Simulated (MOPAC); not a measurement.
# Run report: GeH3ClO3, frequency calculation (part 1 of 2)

The run: frequency calculation of GeH3ClO3, SMILES [OH][Ge]([OH])([OH])[Cl]. Method and program: AM1, closed shell (MOPAC 23.2.5).

The geometry was optimised with AM1.

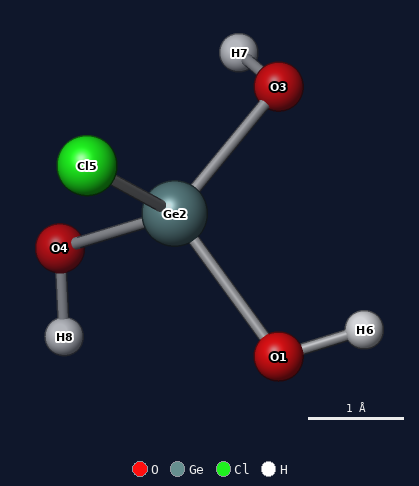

*The structure as given in the input (ball-and-stick view, seen at a tilt; atoms are numbered from 1 in the order of the input). Sticks mark near contacts.*

Bond lengths as drawn: Cl–Ge 2.15 Å, Ge–O 1.86 Å and H–O 0.95 Å.

## Input (job.mop)
```
am1 thermo(298,398,100) force threads=1 aux(precision=6)
ClGeH3O3 frequencies
[OH][Ge]([OH])([OH])[Cl]
O -1.158478 1 1.086532 1 0.770130 1
Ge 0.091615 1 0.175275 1 -0.265740 1
O 1.624794 1 0.135003 1 0.789713 1
O -0.509397 1 -1.586755 1 -0.273353 1
Cl 0.391302 1 1.013200 1 -2.226006 1
H -0.698615 1 1.522297 1 1.478643 1
H 1.890845 1 -0.771305 1 0.895325 1
H -1.409139 1 -1.597186 1 0.032550 1
```

Launched with:
```bash
mopac job.mop
```

## Log
```
MOPAC v23.2.5
AM1 CALCULATION RESULTS

 *  AM1        - The AM1 Hamiltonian to be used
 *  FORCE      - FORCE CALCULATION SPECIFIED
 *  THREADS=1  - MULTI-THREADING NOT USED
 *  AUX        - OUTPUT AUXILIARY INFORMATION
 *  THERMO     - THERMODYNAMIC QUANTITIES TO BE CALCULATED
am1 thermo(298,398,100) force threads=1 aux(precision=6)
 ClGeH3O3 frequencies
 [OH][Ge]([OH])([OH])[Cl]
   ATOM   CHEMICAL          X               Y               Z
  NUMBER   SYMBOL      (ANGSTROMS)     (ANGSTROMS)     (ANGSTROMS)

     1       O         -1.15847800  *   1.08653200  *   0.77013000  *
     2      Ge          0.09161500  *   0.17527500  *  -0.26574000  *
     3       O          1.62479400  *   0.13500300  *   0.78971300  *
     4       O         -0.50939700  *  -1.58675500  *  -0.27335300  *
     5      Cl          0.39130200  *   1.01320000  *  -2.22600600  *
     6       H         -0.69861500  *   1.52229700  *   1.47864300  *
     7       H          1.89084500  *  -0.77130500  *   0.89532500  *
     8       H         -1.40913900  *  -1.59718600  *   0.03255000  *

          CARTESIAN COORDINATES

    NO.       ATOM           X           Y           Z

     1         O         -1.1585      1.0865      0.7701
     2        Ge          0.0916      0.1753     -0.2657
     3         O          1.6248      0.1350      0.7897
     4         O         -0.5094     -1.5868     -0.2734
     5        Cl          0.3913      1.0132     -2.2260
     6         H         -0.6986      1.5223      1.4786
     7         H          1.8908     -0.7713      0.8953
     8         H         -1.4091     -1.5972      0.0326

           Empirical Formula: H3 O3 Ge Cl  =     8 atoms

      MOLECULAR POINT GROUP   :   C3

      RHF CALCULATION, NO. OF DOUBLY OCCUPIED LEVELS = 16

          HEAT OF FORMATION =    -227.188525 KCALS/MOLE

          CARTESIAN COORDINATE DERIVATIVES

   NUMBER  ATOM         X            Y            Z

     1       O      0.024822    -0.037779     0.017786
     2      Ge     -0.015627    -0.040556     0.010561
     3       O     -0.027529     0.026906    -0.027159
     4       O      0.003229     0.026730    -0.009117
     5      Cl      0.003966    -0.006651    -0.000866
     6       H     -0.013759     0.054138    -0.019991
     7       H      0.020338    -0.008774     0.032492
     8       H      0.004558    -0.014014    -0.003705

 DIPOLE           X         Y         Z       TOTAL
 POINT-CHG.    -0.345     0.441     0.625     0.839
 HYBRID        -0.269     0.345     0.490     0.657
 SUM           -0.614     0.786     1.115     1.496

          GRADIENT NORM =   0.11290

          MOLECULAR WEIGHT =  159.06

          ROTATIONAL CONSTANTS IN CM(-1)

          A =    0.11174857   B =    0.06395815   C =    0.06394213

           PRINCIPAL MOMENTS OF INERTIA IN UNITS OF 10**(-40)*GRAM-CM**2

          A =      250.4976   B =      437.6730   C =      437.7826

          ORIENTATION OF MOLECULE IN FORCE CALCULATION

    NO.       ATOM         X         Y         Z

     1          O      -1.9549    0.1200    0.1691
     2         Ge      -0.0932    0.1200    0.1691
     3          O       0.3687    1.9236    0.1691
     4          O       0.3699   -0.4746    1.8714
     5         Cl       0.7886   -1.0169   -1.4323
     6          H      -2.2537    0.9924   -0.0615
     7          H       0.9322    2.0875    0.9167
     8          H      -0.3993   -0.8632    2.2720

    FIRST DERIVATIVES WILL BE USED IN THE CALCULATION OF SECOND DERIVATIVES

          ESTIMATED TIME TO COMPLETE CALCULATION =        0.00 SECONDS

    FOR POINT-GROUP C3   THERE ARE   3 UNIQUE SYMMETRY FUNCTIONS.

 STEP:   1 TIME =     0.01 SECS, INTEGRAL =      0.01 TIME LEFT: 172799.99
 STEP:   2 TIME =     0.00 SECS, INTEGRAL =      0.01 TIME LEFT: 172799.99
 STEP:   3 TIME =     0.00 SECS, INTEGRAL =      0.01 TIME LEFT: 172799.99
 STEP:   4 TIME =     0.01 SECS, INTEGRAL =      0.02 TIME LEFT: 172799.98
 STEP:   5 TIME =     0.01 SECS, INTEGRAL =      0.02 TIME LEFT: 172799.98
 STEP:   6 TIME =     0.01 SECS, INTEGRAL =      0.03 TIME LEFT: 172799.97
 STEP:   7                       INTEGRAL =      0.03 TIME LEFT: 172799.97
 STEP:   8                       INTEGRAL =      0.03 TIME LEFT: 172799.97
 STEP:   9                       INTEGRAL =      0.03 TIME LEFT: 172799.97
 STEP:  10                       INTEGRAL =      0.03 TIME LEFT: 172799.97
 STEP:  11                       INTEGRAL =      0.03 TIME LEFT: 172799.97
 STEP:  12                       INTEGRAL =      0.03 TIME LEFT: 172799.97
 STEP:  13 TIME =     0.01 SECS, INTEGRAL =      0.04 TIME LEFT: 172799.96
 STEP:  14 TIME =     0.00 SECS, INTEGRAL =      0.04 TIME LEFT: 172799.96
 STEP:  15 TIME =     0.00 SECS, INTEGRAL =      0.04 TIME LEFT: 172799.96
 STEP:  16 TIME =     0.01 SECS, INTEGRAL =      0.05 TIME LEFT: 172799.95
 STEP:  17 TIME =     0.01 SECS, INTEGRAL =      0.05 TIME LEFT: 172799.95
 STEP:  18 TIME =     0.00 SECS, INTEGRAL =      0.05 TIME LEFT: 172799.95
 STEP:  19                       INTEGRAL =      0.05 TIME LEFT: 172799.95
 STEP:  20                       INTEGRAL =      0.05 TIME LEFT: 172799.95
 STEP:  21                       INTEGRAL =      0.05 TIME LEFT: 172799.95
 STEP:  22                       INTEGRAL =      0.05 TIME LEFT: 172799.95
 STEP:  23                       INTEGRAL =      0.05 TIME LEFT: 172799.95
 STEP:  24                       INTEGRAL =      0.05 TIME LEFT: 172799.95

(To convert to Hartree/Bohr^2, multiply by (10^(-21) x N x a0^2)/(4.184 x 627.51) =  0.0642)

           FORCE MATRIX IN MILLIDYNES/ANGSTROM

                  O  1      Ge  2       O  3       O  4      Cl  5       H  6
 ------------------------------------------------------------------------------
     O    1   8.914171
    Ge    2   4.139737  10.649250
     O    3   0.192265   4.139648   8.914171
     O    4   0.192299   4.140045   0.192265   8.914171
    Cl    5   0.129613   2.262760   0.129592   0.129627   2.372774
     H    6   7.054564   0.592860   0.069939   0.041621   0.012579   7.224046
     H    7   0.041954   0.592919   7.054423   0.070055   0.012541   0.011956
     H    8   0.070055   0.592526   0.041954   7.054423   0.012442   0.011943

                  H  7       H  8
 ------------------------------
     H    7   7.224046
     H    8   0.011956   7.224046

          HEAT OF FORMATION =    -227.188525 KCALS/MOLE

          ZERO POINT ENERGY      25.697 KCAL/MOL

           NORMAL COORDINATE ANALYSIS (Total motion = 1 Angstrom)

   Root No.       1         2         3         4         5         6         7         8

                 1 E       1 E       2 E       2 E       1 A       3 E       3 E       2 A

                 123.2     123.2     146.5     146.5     151.8     206.2     206.2     294.5

           1   -0.0340    0.0003    0.0218   -0.0471    0.0142    0.0128    0.0036   -0.0028
           2    0.1084   -0.0225   -0.0593   -0.0808    0.0422   -0.0269   -0.0272   -0.0211
           3    0.0538   -0.0720    0.1167    0.0630    0.0605   -0.0322    0.0040   -0.0376
           4   -0.0321    0.0014    0.0180   -0.0428    0.0126    0.0103    0.0024   -0.0014
           5   -0.0070    0.0282    0.0418    0.0055   -0.0162    0.0004    0.0090    0.0018
           6   -0.0127   -0.0193   -0.0198   -0.0275   -0.0228    0.0054   -0.0051    0.0026
           7   -0.0492   -0.0344    0.0052    0.1528   -0.0454   -0.0213   -0.0075    0.0283
           8   -0.0047    0.0387    0.0508   -0.0435   -0.0030    0.0086    0.0143   -0.0044
           9   -0.0200    0.1236   -0.0379    0.0434    0.0599   -0.0049    0.0409   -0.0323
          10    0.0676    0.0705   -0.1017    0.0015   -0.0444   -0.0354    0.0055    0.0211
          11   -0.0743    0.0069   -0.1038    0.0833    0.0582    0.0054   -0.0228   -0.0347
          12   -0.0633   -0.0479   -0.0401   -0.0183    0.0169    0.0222   -0.0187   -0.0148
          13    0.0651   -0.0226    0.0053    0.0363    0.0151   -0.0094   -0.0069   -0.0098
          14   -0.0038   -0.0625   -0.0301    0.0143   -0.0195    0.0043   -0.0095    0.0126
          15    0.0386    0.0319    0.0243    0.0098   -0.0274   -0.0082    0.0029    0.0178
          16    0.0301   -0.0111   -0.0651   -0.1195    0.0376    0.0112   -0.0243   -0.0096
          17    0.1653    0.0366   -0.0957   -0.0709    0.0912    0.0865   -0.0921    0.0589
          18    0.1814    0.1654    0.0960    0.1996    0.2140    0.3967   -0.2043    0.2746
          19    0.1820   -0.0331   -0.0965    0.1789   -0.1759    0.3226    0.1878   -0.2299
          20   -0.0415   -0.0233    0.0950   -0.1675    0.0065   -0.0536   -0.0516    0.0690
          21   -0.1873    0.1374    0.0284    0.0530    0.1567   -0.2514   -0.0923    0.1461
          22    0.0548    0.1574   -0.1374    0.0479   -0.0975   -0.0463   -0.1164   -0.0544
          23    0.0495   -0.2159   -0.1700   -0.0088    0.2067   -0.0039    0.3925    0.2514
          24    0.0297   -0.0965   -0.1676   -0.0180    0.0577   -0.0076    0.1458    0.1131

   Root No.       9        10        11        12        13        14        15        16

                 3 A       4 A       4 E       4 E       5 A       5 E       5 E       6 E

                 408.8     716.4     752.7     752.7    1042.9    1073.4    1073.4    3584.7

           1    0.0602    0.2091    0.0403    0.2572    0.0096    0.0005   -0.0204    0.0046
           2    0.0114   -0.0028    0.0008   -0.0018    0.0163   -0.0070   -0.0270   -0.0124
           3    0.0249   -0.0050    0.0027    0.0018   -0.0030    0.0007    0.0094    0.0033
           4    0.0444   -0.0274   -0.0087   -0.0757    0.0024   -0.0076   -0.0000   -0.0001
           5   -0.0573    0.0354    0.0665   -0.0274   -0.0031   -0.0020    0.0067   -0.0001
           6   -0.0806    0.0498   -0.0520   -0.0222   -0.0044   -0.0028   -0.0047    0.0001
           7   -0.0341   -0.0482   -0.0521    0.0435    0.0056    0.0121    0.0036   -0.0092
           8   -0.0534   -0.2035   -0.1995    0.1571   -0.0113   -0.0213   -0.0119   -0.0030
           9    0.0190   -0.0042   -0.0017   -0.0009    0.0145    0.0228    0.0058   -0.0122
          10   -0.0260   -0.0493    0.0601    0.0219   -0.0182    0.0241   -0.0213   -0.0233
          11    0.0419    0.0623   -0.0816   -0.0290   -0.0011    0.0034   -0.0034   -0.0119
          12   -0.0442   -0.1935    0.2247    0.0870   -0.0059    0.0144   -0.0061    0.0128
          13   -0.0958    0.0043    0.0003    0.0019   -0.0004    0.0001   -0.0002   -0.0000
          14    0.1235   -0.0057   -0.0017    0.0008    0.0005   -0.0002   -0.0002   -0.0000
          15    0.1739   -0.0079    0.0013    0.0005    0.0007    0.0002   -0.0000    0.0000
          16    0.0921    0.0874   -0.0818    0.1813   -0.2968    0.1111    0.4385   -0.0753
          17   -0.0159   -0.0397   -0.0437   -0.0260   -0.0925    0.0317    0.1318    0.1991
          18   -0.1213    0.0211    0.0012    0.0013    0.0253   -0.0124   -0.0450   -0.0529
          19    0.0830   -0.0537   -0.0506    0.0228    0.0211    0.0256    0.0076    0.1495
          20   -0.1163   -0.0764   -0.1939    0.0158    0.3009    0.4474    0.1262    0.0506
          21   -0.0550   -0.0305   -0.0006    0.0469   -0.0792   -0.1093   -0.0328    0.1956
          22   -0.0076    0.0168   -0.0138    0.0634    0.1634   -0.1783    0.1683    0.3741
          23   -0.0837    0.0512   -0.0431   -0.0490   -0.0635    0.0656   -0.0617    0.1932
          24   -0.1279   -0.0822    0.1184    0.1411    0.2579   -0.2881    0.2765   -0.2106

   Root No.      17        18

                 6 E       6 A

                3584.7    3587.6

           1    0.0097    0.0067
           2   -0.0266   -0.0177
           3    0.0070    0.0046
           4    0.0001    0.0000
           5   -0.0000   -0.0001
           6    0.0001   -0.0001
           7    0.0166   -0.0116
           8    0.0054   -0.0039
           9    0.0217   -0.0151
          10   -0.0010    0.0155
          11   -0.0005    0.0079
          12    0.0006   -0.0087
          13   -0.0000   -0.0000
          14   -0.0000    0.0000
          15    0.0000    0.0000
          16   -0.1612   -0.1079
          17    0.4276    0.2849
          18   -0.1131   -0.0753
          19   -0.2680    0.1867
          20   -0.0908    0.0637
          21   -0.3498    0.2441
          22    0.0167   -0.2492
          23    0.0083   -0.1287
          24   -0.0093    0.1408

           MASS-WEIGHTED COORDINATE ANALYSIS (NORMAL COORDINATES)

   Root No.       1         2         3         4         5         6         7         8

                 1 E       1 E       2 E       2 E       1 A       3 E       3 E       2 A

                 123.2     123.2     146.5     146.5     151.8     206.2     206.2     294.5
```

Cost: the MOPAC run behind this (8 atoms in its input) needed 0.12 s on one thread of Arm Neoverse N1. The host was shared with other jobs, which can slow a run.
